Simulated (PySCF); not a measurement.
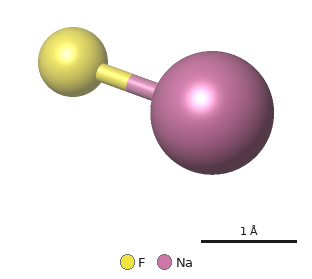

NaF, before the relaxation. The picture is a ball-and-stick view, seen at a tilt.

The start comes from GFN2-xTB.

Level of theory: PySCF, PBE0-D3(BJ)/def2-SVP geometry optimisation, gas phase.

```xyz
2

F     0.8775   -0.0052   -0.0064
Na   -0.8720    0.0077   -0.0219
```

Q: Predict the outcome.

A: Over 4 geometry steps the energy falls by 0.169 eV. The largest force component goes from 2.8 to 0.0036 eV/Å. The largest moves after the best rigid fit, 0.068 Å, are those of F1 and Na2. Largest moves by element: Na 0.068 Å, F 0.068 Å. Among the contacts that change: F1–Na2 1.750 → 1.886 Å. The run took of the order of 2.4 core-seconds on a shared host.

Final geometry:

```xyz
2

F     0.9457   -0.0057   -0.0058
Na   -0.9402    0.0083   -0.0225
```

The end point in the same view:

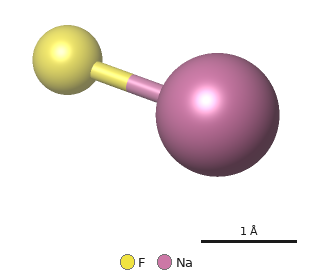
